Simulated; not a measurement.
```xyz
11

C    -0.0991   -0.1648   -2.5427
C    -0.8288    1.3912   -0.3753
B    -0.0740   -1.6014   -2.4765
B    -0.2524    0.0724   -0.9195
H    -0.7799    0.3949   -3.2025
H     0.9520    0.1912   -2.6889
H    -0.0535   -2.7753   -2.3074
H     0.1013   -0.8229   -0.1866
H    -1.8436    1.1140   -0.0090
H    -0.9406    2.2126   -1.0954
H    -0.2930    1.7279    0.5276
```

Geometry: B3LYP-D3(BJ)/def2-SVP.

Level of theory: isolated molecule in a Gaussian basis; Kohn-Sham density functional theory, functional PBE0.

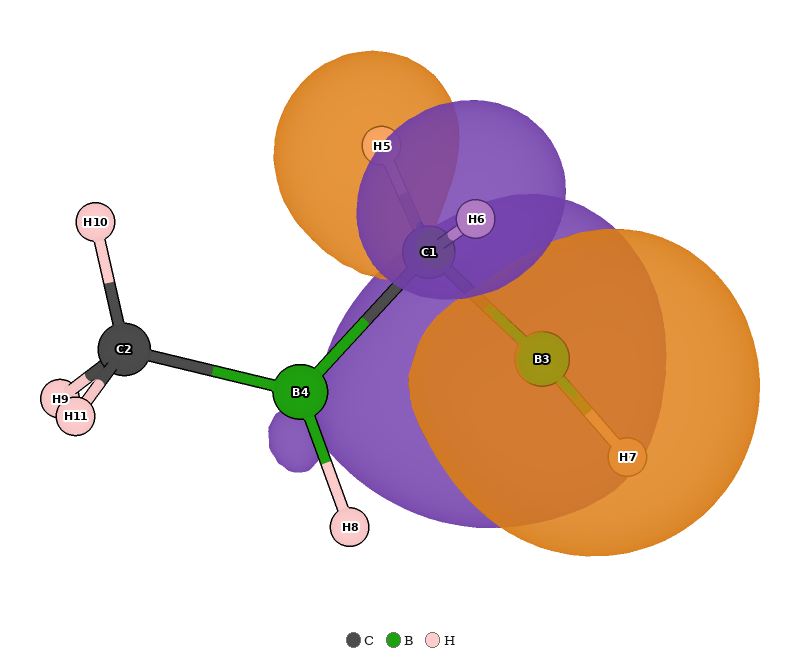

C2H7B2 (SMILES [BH+]CBC) (charge +1). The LUMO at ±0.08 Å⁻³ᐟ² (orange and purple are the two phases), seen at a tilt.

Describe this orbital and give its energy.

It lies mainly on B3 (about 65 %), C1 (about 10 %), H7 (about 10 %) and H6 (about 5 %). Its energy is −8.13 eV.

Run time: the run behind this (11 atoms in its input) took 5.4 s (wall time) on 2 threads of Arm Neoverse V1. The host was shared with other jobs. The program was a development build.
